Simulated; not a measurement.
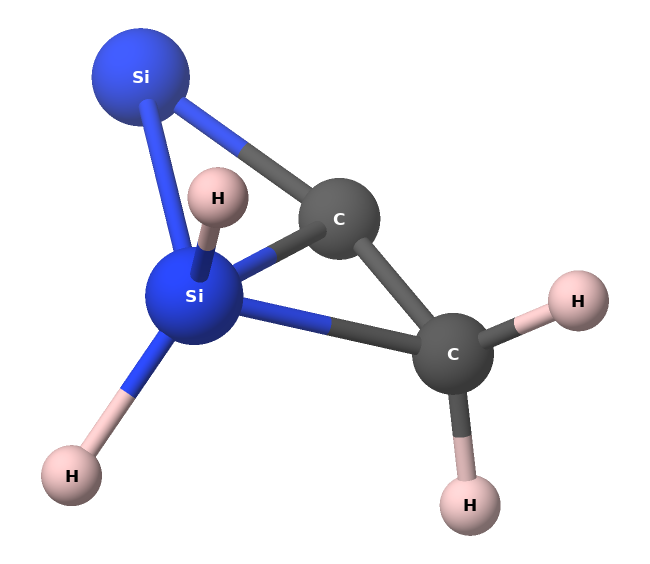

Rendered structure (ball-and-stick style).

Computed geometry: PBE-D4/def2-SVP optimisation. No frequency run is at hand to confirm it as a minimum.

### Give the formula.

C₂H₄Si₂, 8 atoms: 2 carbon, 4 hydrogen and 2 silicon.

### What is the point group of this geometry?

Cs.

### How many sets of symmetry-equivalent atoms are there?

6: 1 C, 1 Si, 1 Si, 1 C, 2 H, 2 H.

Time and hardware: the calculation behind this (8 atoms in its input) took 44 s on 2 threads of Arm Neoverse V2. The host was shared, so the time is rough. The program was a development build.
